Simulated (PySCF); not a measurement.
```csv
atom,x (Å),y (Å),z (Å)
O,3.7070,0.4792,-0.9622
C,2.6001,0.7813,-0.5943
Si,1.1452,-0.4569,-0.5171
N,-0.2073,0.2067,-1.3279
C,-1.5218,-0.0340,-0.7556
Si,-1.2897,-0.4810,1.0848
O,-1.9313,0.5527,2.1596
N,0.4382,-0.4656,1.0629
H,2.4102,1.8304,-0.2756
H,1.6169,-1.7881,-0.9191
H,-0.2213,0.3437,-2.3267
H,-2.0287,-0.8499,-1.2817
H,-2.1409,0.8575,-0.8966
H,-1.8978,-1.7425,1.4784
H,-1.6630,1.4689,2.1806
H,0.9766,-0.6936,1.8792
```

Geometry: GFN2-xTB.

Method: PBE0/pcSseg-1, SCF density, gas phase, non-relativistic in PySCF.

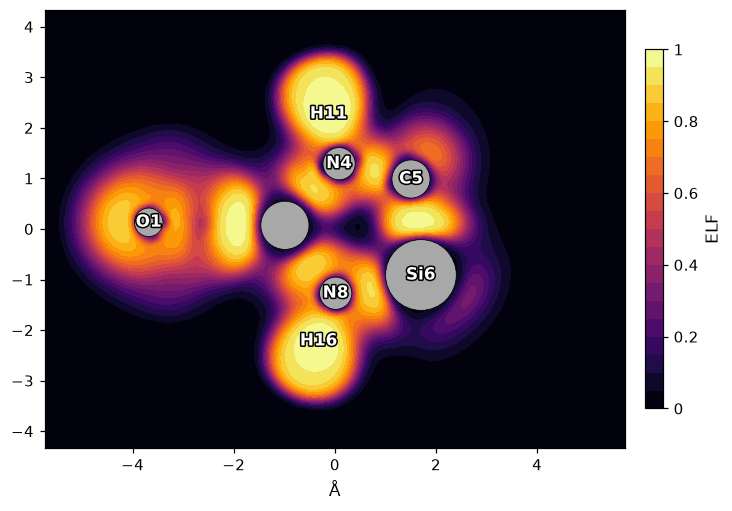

C2H8N2O2Si2. ELF on the plane of atoms N4, C5 and Si6. Grey discs cover the atomic cores.

What do the fields say about this system?

Answer.
- The section cuts through O, N, C, Si and H sites.
- C–N (1.45 Å): the ELF peaks at about 0.90 between the atoms, as expected for a shared electron pair.
- Si–N (1.73 Å): the ELF peaks at about 0.90 between the atoms; a polar covalent bond.
- C–Si (1.91 Å): the ELF peaks at about 1 between the atoms; a shared electron pair.
- N–H (1.00 Å): the ELF climbs to about 1 towards the hydrogen, as it does in any bond to H; an ordinary covalent bond to hydrogen.
- The ELF also peaks beside O1, away from the bonds: lone-pair regions.

Time and hardware: the PBE0/pcSseg-1 NMR shielding run behind this (16 atoms in its input) took 44 s on one thread of Arm Neoverse V1, with a peak memory of 0.84 GiB. The host was shared with other jobs, which can slow a run.
